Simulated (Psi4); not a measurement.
# A workflow on GeSiH6O (SMILES [OH][GeH2][SiH3])

We compute a series of 15 runs (PBE0-D4/def2-SVP, UPBE0-D4/def2-SVP) of GeH6OSi and its partners. 

The results are computed with Psi4 1.11.

## Step 1: The structure to begin with

GeSiH6O has 9 atoms, charge 0, and is taken as a singlet. SMILES: `[OH][GeH2][SiH3]`. The shape is that of a PBE0-D4/def2-TZVP optimisation. This is one conformer, not always the lowest.

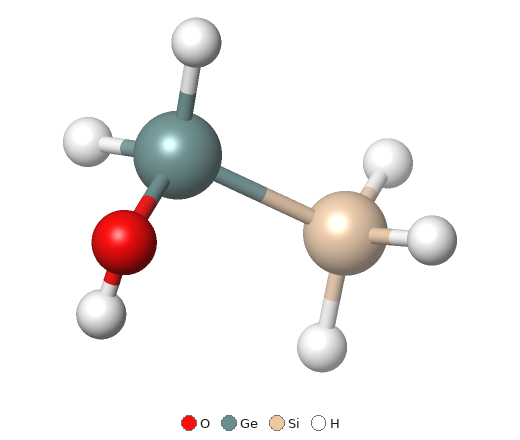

Viewed from a chosen angle; oxygen red, germanium teal, silicon light orange, hydrogen white.

## Step 2: The energy at PBE0-D4/def2-SVP (density fitting) (run 1)

calc.in reads:

```
memory 1600 mb

molecule {
  0 1
  O     -1.665400     1.003200    -0.854800
  Ge     0.086300     0.899600    -0.495500
  Si     0.525800    -1.010700     0.870400
  H     -1.973400     0.267900    -1.389000
  H      0.873700     0.832100    -1.824400
  H      0.388100     2.226700     0.215900
  H      1.986000    -1.132800     1.128400
  H      0.060100    -2.236200     0.166300
  H     -0.192800    -0.896100     2.165800
  symmetry c1
}

set basis def2-SVP

result, w = energy('pbe0-d4', return_wfn=True)
```

Started as:

```sh
psi4 -i calc.in -o calc.out -n 1
```

calc.out, cut to the lines that bear on the results:

```text
[...]
  Running in c1 symmetry.
[...]
  Nuclear repulsion =  271.699821236091680
[...]
  Multiplicity = 1
[...]
  Nalpha       = 30
  Nbeta        = 30
[...]
    Number of basis functions: 94
[...]
   @DF-RKS iter   1: -2443.05111340640042   -2.24023e+00   2.55160e-02 DIIS/ADIIS
[...]
   @DF-RKS iter   8: -2444.45454156441838   -7.61534e-08   8.72807e-07 DIIS
[...]
    Orbital Energies [Eh]
    ---------------------
    Doubly Occupied:
       1A   -399.067309     2A    -66.239768     3A    -49.908996
       4A    -44.403193     5A    -44.402905     6A    -44.402809
       7A    -19.200809     8A     -6.294213     9A     -5.336344
      10A     -4.452281    11A     -4.450204    12A     -4.450008
      13A     -3.673198    14A     -3.672978    15A     -3.672858
      16A     -1.252814    17A     -1.247153    18A     -1.246629
      19A     -1.244655    20A     -1.244190    21A     -0.986299
      22A     -0.595692    23A     -0.540498    24A     -0.463248
      25A     -0.383492    26A     -0.373922    27A     -0.360626
      28A     -0.355522    29A     -0.326404    30A     -0.282194
[...]
  @DF-RKS Final Energy: -2444.45454156441838
   => Energetics <=
    Nuclear Repulsion Energy =            271.6998212360916796
    One-Electron Energy =               -3944.7452424851717296
    Two-Electron Energy =                1311.9087956441001097
    DFT Exchange-Correlation Energy =     -83.3129344344120142
    Empirical Dispersion Energy =          -0.0049815250262777
    VV10 Nonlocal Energy =                  0.0000000000000000
    Total Energy =                      -2444.4545415644179229
[...]
 Multipole Moments:
 ------------------------------------------------------------------------------------
     Multipole            Electronic (a.u.)      Nuclear  (a.u.)        Total (a.u.)
 ------------------------------------------------------------------------------------
 L = 1.  Multiply by 2.5417464519 to convert [e a0] to [Debye]
 Dipole X            :          0.1365782            0.1326905            0.2692687
 Dipole Y            :          7.2709367           -7.7282679           -0.4573312
 Dipole Z            :         -4.5169933            4.3283988           -0.1885945
 Magnitude           :                                                    0.5632276
[...]
```

It took 6.6 s on 1 thread of Intel Xeon 6975P-C (Granite Rapids), shared host; peak memory 0.65 GiB.

## Step 3: The distorted shape: the energy at PBE0-D4/def2-SVP (density fitting) (run 2)

job.dat reads:

```
memory 1600 mb

molecule {
  0 1
  O     -1.620122     1.202302    -0.748070
  Ge     0.131578     1.098702    -0.388770
  Si     0.571078    -0.811598     0.977130
  H     -1.928122     0.467002    -1.282270
  H      0.918978     1.031202    -1.717670
  H      0.388100     2.226700     0.215900
  H      2.031278    -0.933698     1.235130
  H      0.105378    -2.037098     0.273030
  H     -0.147522    -0.696998     2.272530
  symmetry c1
}

set globals {
  basis def2-SVP
}

e, wfn = energy('pbe0-d4', return_wfn=True)
print_variables()
```

Started as:

```sh
psi4 -i job.dat -o job.out -n 1
```

job.out, cut to the lines that bear on the results:

```text
[...]
  Running in c1 symmetry.
[...]
  Nuclear repulsion =  273.916764001395677
[...]
  Multiplicity = 1
[...]
  Nalpha       = 30
  Nbeta        = 30
[...]
    Number of basis functions: 94
[...]
   @DF-RKS iter   1: -2443.05044257200916   -2.11103e+00   2.54248e-02 DIIS/ADIIS
[...]
   @DF-RKS iter   8: -2444.43032434238103   -6.04491e-08   9.26429e-07 DIIS
[...]
    Orbital Energies [Eh]
    ---------------------
    Doubly Occupied:
       1A   -399.062449     2A    -66.237211     3A    -49.906483
       4A    -44.400563     5A    -44.400259     6A    -44.399750
       7A    -19.198670     8A     -6.292712     9A     -5.333837
      10A     -4.450717    11A     -4.449161    12A     -4.448345
      13A     -3.670626    14A     -3.670497    15A     -3.670390
      16A     -1.252727    17A     -1.248311    18A     -1.245017
      19A     -1.243612    20A     -1.243147    21A     -0.984391
      22A     -0.604966    23A     -0.543552    24A     -0.464839
      25A     -0.392843    26A     -0.372588    27A     -0.361602
      28A     -0.353935    29A     -0.328346    30A     -0.280617
[...]
  @DF-RKS Final Energy: -2444.43032434238103
   => Energetics <=
    Nuclear Repulsion Energy =            273.9167640013956770
    One-Electron Energy =               -3949.1400007127676872
    Two-Electron Energy =                1314.1533309951951196
    DFT Exchange-Correlation Energy =     -83.3554103785393465
    Empirical Dispersion Energy =          -0.0050082476648064
    VV10 Nonlocal Energy =                  0.0000000000000000
    Total Energy =                      -2444.4303243423810272
[...]
 Multipole Moments:
 ------------------------------------------------------------------------------------
     Multipole            Electronic (a.u.)      Nuclear  (a.u.)        Total (a.u.)
 ------------------------------------------------------------------------------------
 L = 1.  Multiply by 2.5417464519 to convert [e a0] to [Debye]
 Dipole X            :          0.1978582            0.0888731            0.2867313
 Dipole Y            :          7.5828588           -7.9209471           -0.3380882
 Dipole Z            :         -4.3750785            4.2251118           -0.1499667
 Magnitude           :                                                    0.4679835
[...]
```

Wall time 6.3 s (1 thread of Intel Xeon 6975P-C (Granite Rapids), shared host); peak memory 0.66 GiB.

Runs 3 to 11 aren't shown in full; the table further down has their settings and results.

## Step 4: The distorted shape: a single-point energy at UPBE0-D4/def2-SVP (density fitting) (run 12)

input.inp reads:

```
memory 1.6 GB

molecule {
  O     -4.28779047    -3.11994917    -4.30404589
  Ge    -0.97755721    -3.31572480    -3.62506729
  Si    -0.14702258    -6.92566861    -1.04389038
  H     -4.86982611    -4.50946479    -5.31353759
  H      0.51041314    -3.44328131    -6.13632434
  H      0.73340271     4.20785316     0.40799187
  H      2.61235550    -7.15640417    -0.55634104
  H     -1.02706804    -9.24152798    -2.37444654
  H     -1.50497978    -6.70910600     1.40406084
  units bohr
  symmetry c1
}

set basis def2-SVP
set reference uks
set guess_mix true

set reference uhf
set stability_analysis follow
set max_attempts 5
energy('scf')
set reference uks
set stability_analysis none
set guess read
set guess_mix false

e_tot, wfn = energy('pbe0-d4', return_wfn=True)
print_variables()
```

Started as:

```sh
psi4 -n 1 input.inp input.out
```

input.out, cut to the lines that bear on the results:

```text
[...]
  Running in c1 symmetry.
[...]
  Nuclear repulsion =  262.200561691992959
[...]
  Multiplicity = 1
[...]
  Nalpha       = 30
  Nbeta        = 30
[...]
    Number of basis functions: 94
[...]
   @DF-UHF iter   1: -2440.45952554760106   -3.20524e+00   2.29129e-02 DIIS/ADIIS
[...]
   @DF-UKS iter   7: -2444.31915334650830   -1.06193e-07   8.74823e-07 DIIS
[...]
   @S^2 Observed:                1.000155173E+00
[...]
    Orbital Energies [Eh]
    ---------------------
    Alpha Occupied:
       1A   -399.067568     2A    -66.243798     3A    -49.910005
       4A    -44.403967     5A    -44.403750     6A    -44.403321
       7A    -19.202798     8A     -6.294183     9A     -5.339849
      10A     -4.451645    11A     -4.450786    12A     -4.449171
      13A     -3.676726    14A     -3.676460    15A     -3.676248
      16A     -1.251617    17A     -1.246124    18A     -1.245773
      19A     -1.243796    20A     -1.243515    21A     -0.987103
      22A     -0.580977    23A     -0.529680    24A     -0.454694
      25A     -0.375020    26A     -0.368627    27A     -0.355001
      28A     -0.343795    29A     -0.330992    30A     -0.284784
    Alpha Virtual:
[...]
  @DF-UKS Final Energy: -2444.31915334650830
   => Energetics <=
    Nuclear Repulsion Energy =            262.2005616919929594
    One-Electron Energy =               -3925.6045198305014310
    Two-Electron Energy =                1302.3465660870442662
    DFT Exchange-Correlation Energy =     -83.2569719160009356
    Empirical Dispersion Energy =          -0.0047893790435017
    VV10 Nonlocal Energy =                  0.0000000000000000
    Total Energy =                      -2444.3191533465087559
[...]
 Multipole Moments:
 ------------------------------------------------------------------------------------
     Multipole            Electronic (a.u.)      Nuclear  (a.u.)        Total (a.u.)
 ------------------------------------------------------------------------------------
 L = 1.  Multiply by 2.5417464519 to convert [e a0] to [Debye]
 Dipole X            :         -0.4828666            0.7168200            0.2339533
 Dipole Y            :          4.6827797           -5.1596837           -0.4769040
 Dipole Z            :         -5.8928691            5.7053037           -0.1875653
 Magnitude           :                                                    0.5633403
[...]
```

It took 11 s on 1 thread of Intel Xeon 6975P-C (Granite Rapids), shared host; peak memory 0.61 GiB.

Runs 13 to 14 aren't shown in full; the table further down has their settings and results.

(Part 1 of 2 ends here.)
